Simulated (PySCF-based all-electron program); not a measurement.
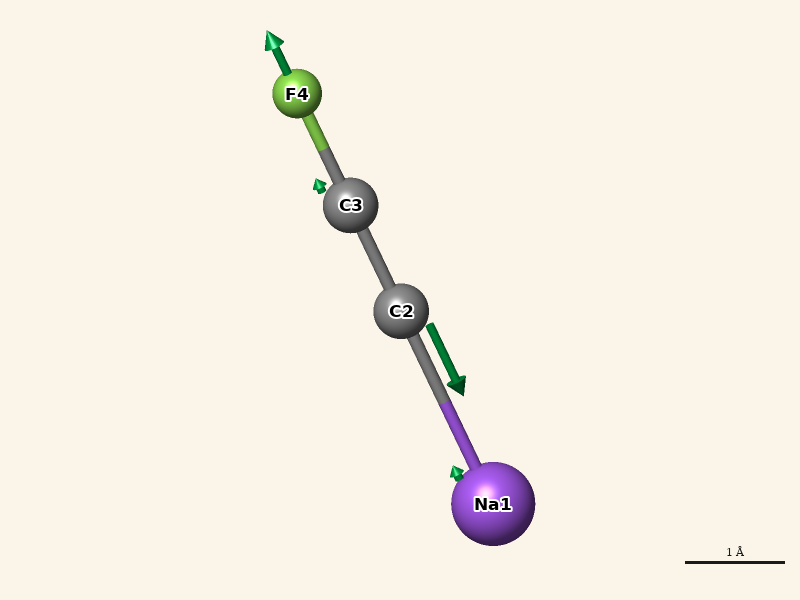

Arrows show the forces on the atoms, 1 Å of arrow for 1 eV/Å; forces under a tenth of the largest aren't drawn. Level of theory: PBE, all-electron, scalar-relativistic (Koelling-Harmon), large uncontracted Gaussian sets (PySCF-based all-electron program).

On which atom is the force largest, and how large is it?

Answer. On C2: 0.83 eV/Å.

List the force components in the frame of the picture (x right, y up, z towards the viewer), in eV/Å.

| atom | Fx | Fy | Fz |
| --- | --- | --- | --- |
| Na1 | −0.07 | 0.14 | 0.04 |
| C2 | 0.35 | −0.73 | −0.20 |
| C3 | −0.07 | 0.14 | 0.04 |
| F4 | −0.21 | 0.45 | 0.12 |
